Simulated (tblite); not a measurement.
**IPEA1-xTB run of C3H6F2S (SMILES CC(F)SCF)**

Aim: the energy difference between two shapes of C3H6F2S at IPEA1-xTB, from 2 runs. 

The results are computed with tblite 0.8.0.

7 further runs of the same task are left out: 1 that didn't finish, 6 set aside as unsound or not needed.

### Step 1. The molecule

The species is C3H6F2S (12 atoms), meant as a singlet with charge 0. SMILES: `CC(F)SCF`. The coordinates come from a GFN2-xTB relaxation. This is one conformer, not always the lowest.

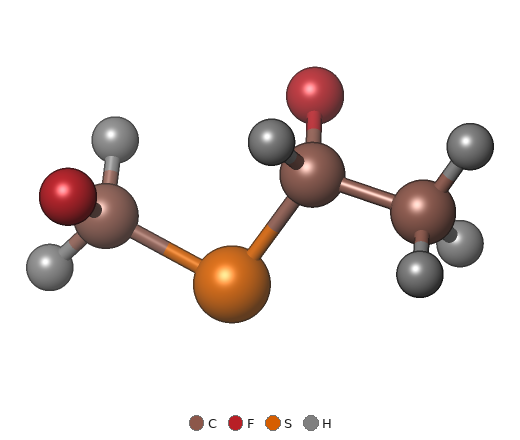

Viewed from a chosen angle; carbon brown, fluorine red, sulfur orange, hydrogen grey.

### Step 2. Energy and gradient at IPEA1-xTB

The input, molecule.xyz:

```xyz
12

C      0.009730    -1.990280     0.125370
C      0.350440    -0.528280    -0.052000
F      1.009960    -0.331670    -1.239140
S     -1.178120     0.489260    -0.051370
C     -0.390440     2.123710    -0.065780
F      0.221410     2.392370     1.120870
H     -0.637750    -2.318690    -0.684160
H     -0.502300    -2.132540     1.072140
H      0.922140    -2.582420     0.112310
H      1.005420    -0.144690     0.738300
H     -1.176900     2.863980    -0.222980
H      0.366420     2.159230    -0.853550
```

The input, calc.py:

```python
import json
import numpy as np
from ase.io import read
from tblite.ase import TBLite
from ase.units import Hartree
from ase.units import Debye

mol = read("molecule.xyz")
start = mol.get_positions()

mol.calc = TBLite(method="IPEA1-xTB", multiplicity=1, mixer_damping=0.8)
print(f"E: {mol.get_potential_energy() / Hartree:.6f} Eh")
print(f"Dipole: {np.linalg.norm(mol.get_dipole_moment()) / Debye:.4f} D")
for a, q in zip(mol, mol.get_charges()):
    print(f"{a.symbol}{a.index + 1} {q:+.4f}")
print("Forces (eV/angstrom):")
for a, F in zip(mol, mol.get_forces()):
    print(f"{a.symbol:<2} {F[0]:11.6f} {F[1]:11.6f} {F[2]:11.6f}")
json.dump(dict(energy=mol.get_potential_energy(), forces=mol.get_forces().tolist(), dipole=mol.get_dipole_moment().tolist(), charges=mol.get_charges().tolist(),
               symbols=mol.get_chemical_symbols(), start=start.tolist(), final=mol.positions.tolist()), open("results.json", "w"))
```

Run with:

```
$ python calc.py
```

Output:

```text
------------------------------------------------------------
  cycle        total energy    energy error   density error
------------------------------------------------------------
      1     -25.08026314113  -2.5279403E+01   4.1442859E-01
      2     -24.39268237723   6.8758076E-01   3.9099353E-01
      3     -24.40530354773  -1.2621171E-02   3.3109864E-01
      4     -25.20197731991  -7.9667377E-01   6.0759537E-02
      5     -25.22332250324  -2.1345183E-02   2.5742572E-02
      6     -25.22835892993  -5.0364267E-03   7.7434278E-03
      7     -25.22866324474  -3.0431481E-04   4.2957529E-03
      8     -25.22874901850  -8.5773762E-05   2.6427431E-03
      9     -25.22878328457  -3.4266073E-05   8.9362771E-04
     10     -25.22879017025  -6.8856729E-06   9.9332827E-05
     11     -25.22879021905  -4.8805159E-08   3.6584402E-05
     12     -25.22879022489  -5.8325469E-09   4.4341595E-06
------------------------------------------------------------

 total:                                   0.009 sec
E: -25.228790 Eh
Dipole: 0.8931 D
C1 -0.0536
C2 +0.1258
F3 -0.1818
S4 -0.1117
C5 +0.1058
F6 -0.1905
H7 +0.0432
H8 +0.0407
H9 +0.0374
H10 +0.0603
H11 +0.0676
H12 +0.0569
Forces (eV/angstrom):
C    -0.050721    0.410547   -0.233959
C    -0.079691    0.220551    0.501511
F    -0.346479    0.165787    0.129892
S     0.936276   -0.071654    0.045825
C    -0.013169    0.199867   -0.385718
F    -0.142111   -0.439150   -0.091558
H    -0.072977   -0.100743   -0.106363
H    -0.063486   -0.013837    0.187798
H     0.108429   -0.073259    0.006223
H    -0.185943   -0.103303   -0.217797
H     0.128309   -0.200310   -0.021893
H    -0.218437    0.005504    0.186040
```

It took 0.66 s on 1 thread of Arm Neoverse V1, shared host.

### Step 3. The distorted shape: the charge distribution at IPEA1-xTB

The input, xtb_job.py:

```python
import json
import numpy as np
from tblite.interface import Calculator
from tblite.interface import symbols_to_numbers

geometry = """
C      0.013408    -1.975214     0.136464
C      0.375883    -0.565518    -0.047597
F      1.004747    -0.366163    -1.262984
S     -1.169016     0.502549    -0.100592
C     -0.408746     2.110068    -0.050747
F      0.234524     2.414068     1.122334
H     -0.670962    -2.328588    -0.736026
H     -0.463341    -2.138696     1.051276
H      0.954870    -2.617295     0.118201
H      0.985417    -0.165454     0.721590
H     -1.173929     2.835177    -0.249015
H      0.371326     2.138116    -0.856280
"""
lines = [l.split() for l in geometry.strip().splitlines()]
symbols = [l[0] for l in lines]
numbers = np.array(symbols_to_numbers(symbols))
positions = np.array([l[1:4] for l in lines], float) / 0.5291772

def energy(solvent=None):
    calc = Calculator("IPEA1-xTB", numbers, positions, charge=0, uhf=0)
    calc.set("verbosity", 0)
    if solvent:
        calc.add("gbsa-solvation", solvent)
    return calc.singlepoint()

result = energy()
solvents = ["ether", "acetone", "thf", "methanol", "dmso", "acetonitrile"]
runs = [energy(s) for s in solvents]
print(f"gas phase: E = {result.get('energy'):.8f} Eh, dipole {np.linalg.norm(result.get('dipole')) * 2.541746:.3f} D")
print("solvent          dG(solv)/kcal/mol   dipole/D")
for s, x in zip(solvents, runs):
    print(f"{s:<14} {(x.get('energy') - result.get('energy')) * 627.5095:12.4f} {np.linalg.norm(x.get('dipole')) * 2.541746:12.3f}")
out = {k: np.asarray(result.get(k)).tolist() for k in ("energy", "gradient", "charges", "dipole", "orbital-energies", "orbital-occupations")}
out.update(symbols=symbols, positions=(positions * 0.529177210903).tolist(), state_energies=[float(x.get("energy")) for x in runs], state_dipoles=[float(np.linalg.norm(x.get("dipole"))) for x in runs])
json.dump(out, open("results.json", "w"))
```

Run with:

```
$ python xtb_job.py
```

Output:

```text
gas phase: E = -25.21567431 Eh, dipole 1.025 D
solvent          dG(solv)/kcal/mol   dipole/D
ether               -5.3174        1.099
acetone             -5.0920        1.112
thf                 -5.4357        1.100
methanol            -4.2046        1.092
dmso                -4.1929        1.118
acetonitrile        -4.1744        1.118
```

Run time: 0.2 s. Hardware: 1 thread of Arm Neoverse V1, shared host.

Atomic charges (e):

```tsv
atom	Mulliken
C1	-0.048
C2	+0.127
F3	-0.184
S4	-0.115
C5	+0.106
F6	-0.196
H7	+0.040
H8	+0.046
H9	+0.035
H10	+0.067
H11	+0.070
H12	+0.052
```

### Step 4. Results

Level: IPEA1-xTB.

```
                                 quantity         value
                first shape: total energy  -25.22879 Eh
               first shape: dipole moment        0.89 D
    first shape: largest force on an atom    0.940 eV/Å
            distorted shape: total energy  -25.21567 Eh
           distorted shape: dipole moment        1.02 D
             distorted shape: HOMO energy     -11.43 eV
             distorted shape: LUMO energy      -6.50 eV
           distorted shape: HOMO–LUMO gap       4.92 eV
distorted shape: largest force on an atom    4.549 eV/Å
   energy change with the atoms displaced      0.357 eV
```

In words: With the atoms displaced the energy rises by 0.36 eV (8.2 kcal/mol). The first shape isn't relaxed at this level, so the change isn't measured from a minimum. The largest force (first shape) is 0.94 eV/Å: the shape isn't a stationary point for this species at this level. Mulliken charges (first shape) run from -0.19 on F6 to +0.13 on C2.
